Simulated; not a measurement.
**Molecular dynamics of Si₂H₇Cl (part 1 of 3)**

Si₂H₇Cl, computed with RKS PBE0-D4/def2-SVP.

It belongs to a series of runs on one base structure; here: dynamics from the highest image of the converged band. Figures and captions count atoms from 1; the log counts them from 0 in places.

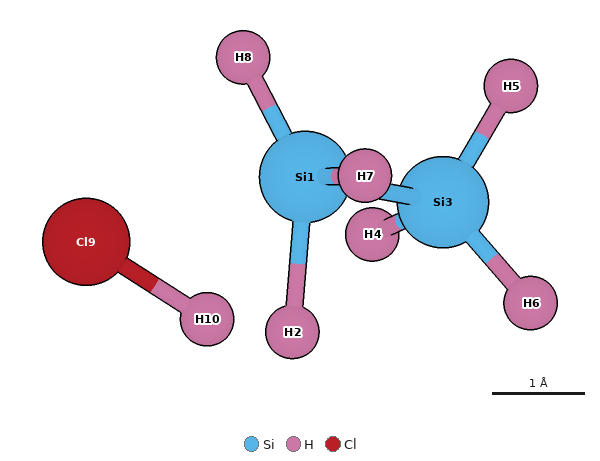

**Figure 1.** The input geometry (ball-and-stick view, seen at a tilt; atoms are numbered from 1 in the order of the input).

### Input
```yaml
crystal:
  periodic: [false, false, false]
  atoms:
    - { symbol: Si, position_ang: [-0.26511, 0.20674, -0.195091] }
    - { symbol: H, position_ang: [0.145168, 0.313405, 1.455935] }
    - { symbol: Si, position_ang: [2.041242, -0.065849, -0.591009] }
    - { symbol: H, position_ang: [2.438452, -1.444951, -0.169817] }
    - { symbol: H, position_ang: [2.336048, 0.098152, -2.048627] }
    - { symbol: H, position_ang: [2.823668, 0.92791, 0.206111] }
    - { symbol: H, position_ang: [-0.714217, 1.624809, -0.246703] }
    - { symbol: H, position_ang: [-0.955639, -0.581132, -1.26286] }
    - { symbol: Cl, position_ang: [-2.034467, -0.932218, 1.252608] }
    - { symbol: H, position_ang: [-0.698044, -0.146866, 1.63095] }
basis:
  gaussian: { orbitals: def2-SVP }
hamiltonian:
  xc: pbe0
  dispersion: d4
md:
  timestep: 0.5
  n_steps: 200
  ensemble: nve
  temperature: 100.0
  initial_velocities: maxwell_boltzmann
  seed: 5852
```

Command:
```bash
dft run input.yaml --threads 2 --pin off --max-ram 3072MiB --backend cpu --events-out ev --progress --plain --runs-dir out
```

### What the program printed
```
Engine: dft, aarch64-unknown-linux-gnu
Functional definition: PBE0
  parameter a = 0.25
  parameter kappa = 0.804
  parameter beta = 0.06672455060314922
  exchange = (1 - a)*pbe_x(kappa = kappa, mu = beta*pi^2/3) + a*exact_x
  correlation = pbe_c(beta = beta)
906 factors; integrals over basis functions are off by at most 4.7e-4 eV
mean field evaluation 1: about -28369.5918 eV, gradient 1.1e1 eV
mean field evaluation 2: about -28369.7071 eV, gradient 9.6e0 eV
mean field evaluation 4: about -28369.9732 eV, gradient 3.2e-1 eV
mean field evaluation 8: about -28369.9733 eV, gradient 1.4e-2 eV
mean field -28369.97329744 eV, -1042.5772888223 hartree, gradient 8.4e-5 eV, S^2 0.000000; 0 other end points of the search recorded, 0 dependent functions left out
the calculation of the forces begins
reference -28369.97332387 eV, -1042.5772897938 hartree; 26, 26 occupied and 63, 63 virtual orbitals, 906 factors
md step     0: t =     0.00 fs  T =   100.0 K  F+E_penalty+E_count = -28370.15244352 eV  E_kin = 0.103408 eV  conserved = -28370.04903552 eV  (22 SCF iters)
these checks for a lower state are left out or cut short: starts, cluster_reference, orbital_swaps, neighbouring_geometries, increment
906 factors; integrals over basis functions are off by at most 4.7e-4 eV
mean field evaluation 16: about -28369.9725 eV, gradient 6.7e-4 eV
mean field -28369.97253895 eV, -1042.5772609483 hartree, gradient 1.9e-5 eV, S^2 0.000000; 0 other end points of the search recorded, 0 dependent functions left out
the calculation of the forces begins
reference -28369.97256537 eV, -1042.5772619193 hartree; 26, 26 occupied and 63, 63 virtual orbitals, 906 factors
md step     1: t =     0.50 fs  T =    99.2 K  F+E_penalty+E_count = -28370.15164529 eV  E_kin = 0.102614 eV  conserved = -28370.04903108 eV  (22 SCF iters)
[... from here on the SCF iterations and repeated set-up lines of each step are left out, up to the last step ...]
md step     2: t =     1.00 fs  T =    97.1 K  F+E_penalty+E_count = -28370.14941387 eV  E_kin = 0.100398 eV  conserved = -28370.04901569 eV  (22 SCF iters)
md step     3: t =     1.50 fs  T =    93.8 K  F+E_penalty+E_count = -28370.14599776 eV  E_kin = 0.097006 eV  conserved = -28370.04899168 eV  (22 SCF iters)
md step     4: t =     2.00 fs  T =    89.8 K  F+E_penalty+E_count = -28370.14178140 eV  E_kin = 0.092819 eV  conserved = -28370.04896257 eV  (22 SCF iters)
md step     5: t =     2.50 fs  T =    85.4 K  F+E_penalty+E_count = -28370.13722739 eV  E_kin = 0.088294 eV  conserved = -28370.04893302 eV  (22 SCF iters)
md step     6: t =     3.00 fs  T =    81.1 K  F+E_penalty+E_count = -28370.13280734 eV  E_kin = 0.083899 eV  conserved = -28370.04890816 eV  (22 SCF iters)
md step     7: t =     3.50 fs  T =    77.4 K  F+E_penalty+E_count = -28370.12893049 eV  E_kin = 0.080041 eV  conserved = -28370.04888934 eV  (22 SCF iters)
md step     8: t =     4.00 fs  T =    74.5 K  F+E_penalty+E_count = -28370.12589556 eV  E_kin = 0.077016 eV  conserved = -28370.04887989 eV  (22 SCF iters)
md step     9: t =     4.50 fs  T =    72.5 K  F+E_penalty+E_count = -28370.12385434 eV  E_kin = 0.074974 eV  conserved = -28370.04887984 eV  (22 SCF iters)
md step    10: t =     5.00 fs  T =    71.5 K  F+E_penalty+E_count = -28370.12280943 eV  E_kin = 0.073922 eV  conserved = -28370.04888703 eV  (21 SCF iters)
md step    11: t =     5.50 fs  T =    71.3 K  F+E_penalty+E_count = -28370.12264041 eV  E_kin = 0.073741 eV  conserved = -28370.04889925 eV  (23 SCF iters)
md step    12: t =     6.00 fs  T =    71.8 K  F+E_penalty+E_count = -28370.12314896 eV  E_kin = 0.074236 eV  conserved = -28370.04891310 eV  (22 SCF iters)
md step    13: t =     6.50 fs  T =    72.7 K  F+E_penalty+E_count = -28370.12411855 eV  E_kin = 0.075194 eV  conserved = -28370.04892416 eV  (22 SCF iters)
md step    14: t =     7.00 fs  T =    73.9 K  F+E_penalty+E_count = -28370.12537848 eV  E_kin = 0.076449 eV  conserved = -28370.04892903 eV  (22 SCF iters)
md step    15: t =     7.50 fs  T =    75.4 K  F+E_penalty+E_count = -28370.12685823 eV  E_kin = 0.077933 eV  conserved = -28370.04892534 eV  (22 SCF iters)
md step    16: t =     8.00 fs  T =    77.1 K  F+E_penalty+E_count = -28370.12862543 eV  E_kin = 0.079713 eV  conserved = -28370.04891221 eV  (22 SCF iters)
md step    17: t =     8.50 fs  T =    79.3 K  F+E_penalty+E_count = -28370.13090103 eV  E_kin = 0.082011 eV  conserved = -28370.04889022 eV  (22 SCF iters)
md step    18: t =     9.00 fs  T =    82.4 K  F+E_penalty+E_count = -28370.13404998 eV  E_kin = 0.085188 eV  conserved = -28370.04886210 eV  (22 SCF iters)
md step    19: t =     9.50 fs  T =    86.8 K  F+E_penalty+E_count = -28370.13854485 eV  E_kin = 0.089715 eV  conserved = -28370.04883024 eV  (21 SCF iters)
md step    20: t =    10.00 fs  T =    92.9 K  F+E_penalty+E_count = -28370.14491512 eV  E_kin = 0.096116 eV  conserved = -28370.04879930 eV  (24 SCF iters)
md step    21: t =    10.50 fs  T =   101.4 K  F+E_penalty+E_count = -28370.15368027 eV  E_kin = 0.104906 eV  conserved = -28370.04877399 eV  (22 SCF iters)
md step    22: t =    11.00 fs  T =   112.7 K  F+E_penalty+E_count = -28370.16528155 eV  E_kin = 0.116525 eV  conserved = -28370.04875658 eV  (22 SCF iters)
md step    23: t =    11.50 fs  T =   127.0 K  F+E_penalty+E_count = -28370.18002936 eV  E_kin = 0.131279 eV  conserved = -28370.04875026 eV  (23 SCF iters)
md step    24: t =    12.00 fs  T =   144.4 K  F+E_penalty+E_count = -28370.19806351 eV  E_kin = 0.149308 eV  conserved = -28370.04875553 eV  (23 SCF iters)
md step    25: t =    12.50 fs  T =   165.0 K  F+E_penalty+E_count = -28370.21934370 eV  E_kin = 0.170573 eV  conserved = -28370.04877077 eV  (23 SCF iters)
md step    26: t =    13.00 fs  T =   188.5 K  F+E_penalty+E_count = -28370.24366840 eV  E_kin = 0.194875 eV  conserved = -28370.04879350 eV  (23 SCF iters)
md step    27: t =    13.50 fs  T =   214.6 K  F+E_penalty+E_count = -28370.27071711 eV  E_kin = 0.221896 eV  conserved = -28370.04882068 eV  (23 SCF iters)
md step    28: t =    14.00 fs  T =   243.0 K  F+E_penalty+E_count = -28370.30010780 eV  E_kin = 0.251260 eV  conserved = -28370.04884753 eV  (23 SCF iters)
md step    29: t =    14.50 fs  T =   273.3 K  F+E_penalty+E_count = -28370.33146435 eV  E_kin = 0.282594 eV  conserved = -28370.04887027 eV  (23 SCF iters)
md step    30: t =    15.00 fs  T =   305.2 K  F+E_penalty+E_count = -28370.36447603 eV  E_kin = 0.315590 eV  conserved = -28370.04888607 eV  (23 SCF iters)
md step    31: t =    15.50 fs  T =   338.5 K  F+E_penalty+E_count = -28370.39894173 eV  E_kin = 0.350048 eV  conserved = -28370.04889372 eV  (22 SCF iters)
md step    32: t =    16.00 fs  T =   373.2 K  F+E_penalty+E_count = -28370.43478940 eV  E_kin = 0.385895 eV  conserved = -28370.04889473 eV  (23 SCF iters, 3 dispersion substeps)
md step    33: t =    16.50 fs  T =   409.2 K  F+E_penalty+E_count = -28370.47206468 eV  E_kin = 0.423174 eV  conserved = -28370.04889095 eV  (23 SCF iters, 3 dispersion substeps)
md step    34: t =    17.00 fs  T =   446.8 K  F+E_penalty+E_count = -28370.51089156 eV  E_kin = 0.462005 eV  conserved = -28370.04888629 eV  (23 SCF iters, 3 dispersion substeps)
md step    35: t =    17.50 fs  T =   486.0 K  F+E_penalty+E_count = -28370.55140892 eV  E_kin = 0.502524 eV  conserved = -28370.04888514 eV  (23 SCF iters, 3 dispersion substeps)
md step    36: t =    18.00 fs  T =   526.9 K  F+E_penalty+E_count = -28370.59369778 eV  E_kin = 0.544806 eV  conserved = -28370.04889197 eV  (23 SCF iters, 3 dispersion substeps)
md step    37: t =    18.50 fs  T =   569.4 K  F+E_penalty+E_count = -28370.63771326 eV  E_kin = 0.588805 eV  conserved = -28370.04890791 eV  (23 SCF iters, 3 dispersion substeps)
md step    38: t =    19.00 fs  T =   613.4 K  F+E_penalty+E_count = -28370.68324830 eV  E_kin = 0.634315 eV  conserved = -28370.04893352 eV  (23 SCF iters, 3 dispersion substeps)
md step    39: t =    19.50 fs  T =   658.5 K  F+E_penalty+E_count = -28370.72993069 eV  E_kin = 0.680964 eV  conserved = -28370.04896664 eV  (23 SCF iters, 3 dispersion substeps)
md step    40: t =    20.00 fs  T =   704.3 K  F+E_penalty+E_count = -28370.77726220 eV  E_kin = 0.728259 eV  conserved = -28370.04900335 eV  (23 SCF iters, 3 dispersion substeps)
md step    41: t =    20.50 fs  T =   750.1 K  F+E_penalty+E_count = -28370.82468441 eV  E_kin = 0.775646 eV  conserved = -28370.04903882 eV  (24 SCF iters, 3 dispersion substeps)
md step    42: t =    21.00 fs  T =   795.5 K  F+E_penalty+E_count = -28370.87165345 eV  E_kin = 0.822583 eV  conserved = -28370.04907003 eV  (23 SCF iters, 3 dispersion substeps)
md step    43: t =    21.50 fs  T =   840.0 K  F+E_penalty+E_count = -28370.91770014 eV  E_kin = 0.868606 eV  conserved = -28370.04909370 eV  (23 SCF iters, 3 dispersion substeps)
md step    44: t =    22.00 fs  T =   883.3 K  F+E_penalty+E_count = -28370.96247527 eV  E_kin = 0.913367 eV  conserved = -28370.04910804 eV  (23 SCF iters, 3 dispersion substeps)
md step    45: t =    22.50 fs  T =   925.1 K  F+E_penalty+E_count = -28371.00577473 eV  E_kin = 0.956663 eV  conserved = -28370.04911218 eV  (23 SCF iters, 3 dispersion substeps)
md step    46: t =    23.00 fs  T =   965.5 K  F+E_penalty+E_count = -28371.04755171 eV  E_kin = 0.998445 eV  conserved = -28370.04910649 eV  (23 SCF iters, 3 dispersion substeps)
md step    47: t =    23.50 fs  T =  1004.6 K  F+E_penalty+E_count = -28371.08791492 eV  E_kin = 1.038824 eV  conserved = -28370.04909066 eV  (23 SCF iters, 3 dispersion substeps)
md step    48: t =    24.00 fs  T =  1042.5 K  F+E_penalty+E_count = -28371.12711772 eV  E_kin = 1.078049 eV  conserved = -28370.04906836 eV  (23 SCF iters, 3 dispersion substeps)
md step    49: t =    24.50 fs  T =  1079.7 K  F+E_penalty+E_count = -28371.16551929 eV  E_kin = 1.116474 eV  conserved = -28370.04904482 eV  (23 SCF iters, 3 dispersion substeps)
md step    50: t =    25.00 fs  T =  1116.4 K  F+E_penalty+E_count = -28371.20351837 eV  E_kin = 1.154498 eV  conserved = -28370.04902040 eV  (23 SCF iters, 3 dispersion substeps)
md step    51: t =    25.50 fs  T =  1153.2 K  F+E_penalty+E_count = -28371.24148932 eV  E_kin = 1.192487 eV  conserved = -28370.04900256 eV  (23 SCF iters, 3 dispersion substeps)
md step    52: t =    26.00 fs  T =  1190.1 K  F+E_penalty+E_count = -28371.27969502 eV  E_kin = 1.230700 eV  conserved = -28370.04899515 eV  (23 SCF iters, 3 dispersion substeps)
md step    53: t =    26.50 fs  T =  1227.4 K  F+E_penalty+E_count = -28371.31823014 eV  E_kin = 1.269230 eV  conserved = -28370.04899989 eV  (23 SCF iters, 3 dispersion substeps)
md step    54: t =    27.00 fs  T =  1264.9 K  F+E_penalty+E_count = -28371.35699719 eV  E_kin = 1.307981 eV  conserved = -28370.04901571 eV  (23 SCF iters, 3 dispersion substeps)
md step    55: t =    27.50 fs  T =  1302.3 K  F+E_penalty+E_count = -28371.39572413 eV  E_kin = 1.346685 eV  conserved = -28370.04903920 eV  (23 SCF iters, 3 dispersion substeps)
md step    56: t =    28.00 fs  T =  1339.3 K  F+E_penalty+E_count = -28371.43401711 eV  E_kin = 1.384951 eV  conserved = -28370.04906598 eV  (23 SCF iters, 3 dispersion substeps)
md step    57: t =    28.50 fs  T =  1375.5 K  F+E_penalty+E_count = -28371.47143136 eV  E_kin = 1.422339 eV  conserved = -28370.04909217 eV  (23 SCF iters, 3 dispersion substeps)
md step    58: t =    29.00 fs  T =  1410.4 K  F+E_penalty+E_count = -28371.50753957 eV  E_kin = 1.458427 eV  conserved = -28370.04911241 eV  (23 SCF iters, 3 dispersion substeps)
md step    59: t =    29.50 fs  T =  1443.7 K  F+E_penalty+E_count = -28371.54199528 eV  E_kin = 1.492869 eV  conserved = -28370.04912614 eV  (23 SCF iters, 3 dispersion substeps)
md step    60: t =    30.00 fs  T =  1475.2 K  F+E_penalty+E_count = -28371.57456492 eV  E_kin = 1.525433 eV  conserved = -28370.04913154 eV  (23 SCF iters, 3 dispersion substeps)
md step    61: t =    30.50 fs  T =  1504.7 K  F+E_penalty+E_count = -28371.60515217 eV  E_kin = 1.556024 eV  conserved = -28370.04912777 eV  (23 SCF iters, 3 dispersion substeps)
md step    62: t =    31.00 fs  T =  1532.5 K  F+E_penalty+E_count = -28371.63380773 eV  E_kin = 1.584692 eV  conserved = -28370.04911540 eV  (24 SCF iters, 3 dispersion substeps)
md step    63: t =    31.50 fs  T =  1558.5 K  F+E_penalty+E_count = -28371.66072030 eV  E_kin = 1.611623 eV  conserved = -28370.04909754 eV  (23 SCF iters, 3 dispersion substeps)
md step    64: t =    32.00 fs  T =  1583.1 K  F+E_penalty+E_count = -28371.68617708 eV  E_kin = 1.637101 eV  conserved = -28370.04907622 eV  (23 SCF iters, 3 dispersion substeps)
md step    65: t =    32.50 fs  T =  1606.7 K  F+E_penalty+E_count = -28371.71050945 eV  E_kin = 1.661451 eV  conserved = -28370.04905830 eV  (23 SCF iters, 3 dispersion substeps)
md step    66: t =    33.00 fs  T =  1629.4 K  F+E_penalty+E_count = -28371.73401060 eV  E_kin = 1.684963 eV  conserved = -28370.04904755 eV  (23 SCF iters, 3 dispersion substeps)
md step    67: t =    33.50 fs  T =  1651.5 K  F+E_penalty+E_count = -28371.75686579 eV  E_kin = 1.707819 eV  conserved = -28370.04904726 eV  (23 SCF iters, 3 dispersion substeps)
md step    68: t =    34.00 fs  T =  1673.0 K  F+E_penalty+E_count = -28371.77909651 eV  E_kin = 1.730038 eV  conserved = -28370.04905891 eV  (23 SCF iters, 3 dispersion substeps)
md step    69: t =    34.50 fs  T =  1693.7 K  F+E_penalty+E_count = -28371.80053722 eV  E_kin = 1.751456 eV  conserved = -28370.04908158 eV  (23 SCF iters, 3 dispersion substeps)
md step    70: t =    35.00 fs  T =  1713.3 K  F+E_penalty+E_count = -28371.82085139 eV  E_kin = 1.771739 eV  conserved = -28370.04911201 eV  (23 SCF iters, 3 dispersion substeps)
md step    71: t =    35.50 fs  T =  1731.4 K  F+E_penalty+E_count = -28371.83958407 eV  E_kin = 1.790439 eV  conserved = -28370.04914541 eV  (23 SCF iters, 3 dispersion substeps)
md step    72: t =    36.00 fs  T =  1747.5 K  F+E_penalty+E_count = -28371.85623666 eV  E_kin = 1.807060 eV  conserved = -28370.04917694 eV  (23 SCF iters, 3 dispersion substeps)
md step    73: t =    36.50 fs  T =  1761.1 K  F+E_penalty+E_count = -28371.87034015 eV  E_kin = 1.821137 eV  conserved = -28370.04920280 eV  (22 SCF iters, 3 dispersion substeps)
md step    74: t =    37.00 fs  T =  1771.9 K  F+E_penalty+E_count = -28371.88151053 eV  E_kin = 1.832288 eV  conserved = -28370.04922223 eV  (23 SCF iters, 3 dispersion substeps)
md step    75: t =    37.50 fs  T =  1779.6 K  F+E_penalty+E_count = -28371.88947610 eV  E_kin = 1.840243 eV  conserved = -28370.04923349 eV  (23 SCF iters, 3 dispersion substeps)
md step    76: t =    38.00 fs  T =  1784.1 K  F+E_penalty+E_count = -28371.89409697 eV  E_kin = 1.844861 eV  conserved = -28370.04923581 eV  (28 SCF iters, 3 dispersion substeps)
md step    77: t =    38.50 fs  T =  1785.3 K  F+E_penalty+E_count = -28371.89537571 eV  E_kin = 1.846147 eV  conserved = -28370.04922895 eV  (28 SCF iters, 3 dispersion substeps)
md step    78: t =    39.00 fs  T =  1783.5 K  F+E_penalty+E_count = -28371.89345836 eV  E_kin = 1.844243 eV  conserved = -28370.04921488 eV  (28 SCF iters, 3 dispersion substeps)
md step    79: t =    39.50 fs  T =  1778.8 K  F+E_penalty+E_count = -28371.88861112 eV  E_kin = 1.839413 eV  conserved = -28370.04919802 eV  (28 SCF iters, 3 dispersion substeps)
md step    80: t =    40.00 fs  T =  1771.6 K  F+E_penalty+E_count = -28371.88116588 eV  E_kin = 1.831986 eV  conserved = -28370.04918029 eV  (28 SCF iters, 3 dispersion substeps)
md step    81: t =    40.50 fs  T =  1762.2 K  F+E_penalty+E_count = -28371.87146162 eV  E_kin = 1.822293 eV  conserved = -28370.04916829 eV  (27 SCF iters, 3 dispersion substeps)
md step    82: t =    41.00 fs  T =  1750.9 K  F+E_penalty+E_count = -28371.85976926 eV  E_kin = 1.810607 eV  conserved = -28370.04916271 eV  (24 SCF iters, 3 dispersion substeps)
md step    83: t =    41.50 fs  T =  1737.9 K  F+E_penalty+E_count = -28371.84625066 eV  E_kin = 1.797085 eV  conserved = -28370.04916552 eV  (26 SCF iters, 3 dispersion substeps)
md step    84: t =    42.00 fs  T =  1723.0 K  F+E_penalty+E_count = -28371.83093288 eV  E_kin = 1.781758 eV  conserved = -28370.04917534 eV  (27 SCF iters, 3 dispersion substeps)
md step    85: t =    42.50 fs  T =  1706.4 K  F+E_penalty+E_count = -28371.81372317 eV  E_kin = 1.764534 eV  conserved = -28370.04918943 eV  (26 SCF iters, 3 dispersion substeps)
md step    86: t =    43.00 fs  T =  1687.7 K  F+E_penalty+E_count = -28371.79445544 eV  E_kin = 1.745250 eV  conserved = -28370.04920516 eV  (26 SCF iters, 3 dispersion substeps)
md step    87: t =    43.50 fs  T =  1666.9 K  F+E_penalty+E_count = -28371.77295467 eV  E_kin = 1.723738 eV  conserved = -28370.04921653 eV  (27 SCF iters, 3 dispersion substeps)
md step    88: t =    44.00 fs  T =  1643.9 K  F+E_penalty+E_count = -28371.74911644 eV  E_kin = 1.699898 eV  conserved = -28370.04921878 eV  (27 SCF iters, 3 dispersion substeps)
md step    89: t =    44.50 fs  T =  1618.6 K  F+E_penalty+E_count = -28371.72297203 eV  E_kin = 1.673762 eV  conserved = -28370.04921014 eV  (27 SCF iters, 3 dispersion substeps)
```

The PBE0-D4/def2-SVP dynamics run behind this (10 atoms in its input) took 5.5 min of wall time on 2 threads of Arm Neoverse V1, with a peak memory of 0.18 GiB. The host was shared with other jobs. The program was a development build.
